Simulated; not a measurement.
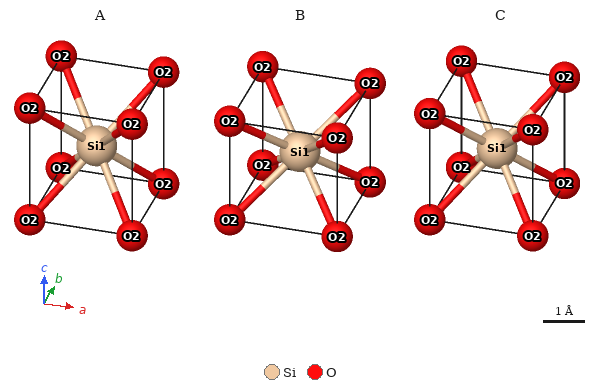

3 geometries from one relaxation of solid SiO (a generated structure, set up in P4/mmm) (coarse preliminary run), in shuffled order. Style: ball-and-stick. Shown: the cell of the calculation, from a free direction.

These are results of DFT PBE, scalar-relativistic, plane waves, PAW, not measurements. Settings: plane-wave cutoff 420 eV; k-point mesh 6 × 6 × 6; occupations gaussian; smearing width 0.1 eV; no spin polarisation; cell and atoms relaxed; force threshold 0.04 eV/Å; at most 70 steps.

Question: Put them in the order of the run, from the start to the converged end.

Answer: A, C, B. They are steps 0, 1, 8, at +0.170 eV per cell of the calculation, +54.6 meV per cell of the calculation relative to the last. After 6 accepted moves (8 points after the start) the energy has fallen by 0.170 eV per cell of the calculation. All forces vanish by symmetry, so only the cell relaxes. Pressure: −7.52 GPa at the start and −0.02 GPa at the end. The SCF was repeated twice at an unchanged geometry on a basis and grid sized afresh for the cell, which shifted the energy by 3.6 meV per cell of the calculation at most. No atom moves by more than 0.005 Å relative to the cell. Cell: a = b 2.668 → 2.799 Å (+4.9 %), c 3.229 → 2.850 Å (−11.7 %). Volume −2.8 %. Among the contacts that change: Si1–Si1 3.229 → 2.850 Å, Si1–Si1 (another image) 2.668 → 2.799 Å, Si1–O2 2.483 → 2.439 Å. The space group, which depends on the tolerance, stays P4/mmm (No. 123).

Limits of the set-up: the k-point mesh may be coarse for a cell with partly filled bands.

Time and hardware: the PBE cell relaxation behind this (2 atoms in its input) took 11 s on one thread of Intel Xeon Platinum 8259CL (Skylake/Cascade Lake), with a peak memory of 0.33 GiB. Command: `dft run input.yaml --threads 1 --pin off --max-ram 2048MiB --backend cpu --events-out ev --progress --plain --runs-dir out`. The host was shared, and the program was a development build.
